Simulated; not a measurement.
```xyz
9
charge 0, multiplicity 1
B     0.9225   -1.9956   -0.4714
Al    0.3476    0.4529    0.0181
C    -0.2497   -1.3853   -0.1828
N    -0.8563    1.6832    0.4183
H    -0.6416    2.6591    0.5421
H    -1.8403    1.5217    0.5551
H     1.8551    0.9018   -0.1582
H    -1.3037   -1.5594   -0.0391
H     2.0091   -2.3756   -0.7090
```

Work out the structure from the coordinates.

Formula CH₅AlBN. The point group is Cs. All atoms lie on one plane. Coordination, clear cases only: 1 Al trigonal planar; 1 C trigonal planar; 1 N trigonal planar.

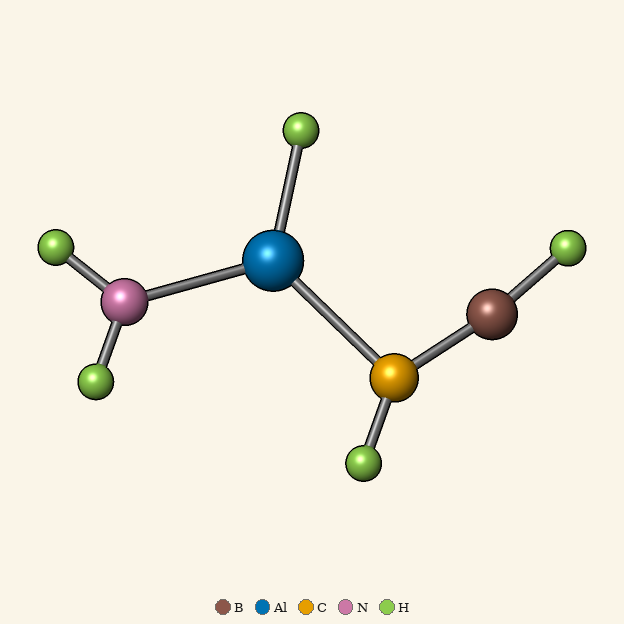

Source: calculation with the program.

Timing: the r2SCAN-D4/def2-TZVPP run behind this (9 atoms in its input) took 1.6 s (wall time) on 2 threads of AMD EPYC 9R45. The host was shared, so the time is rough. The program was a development build.
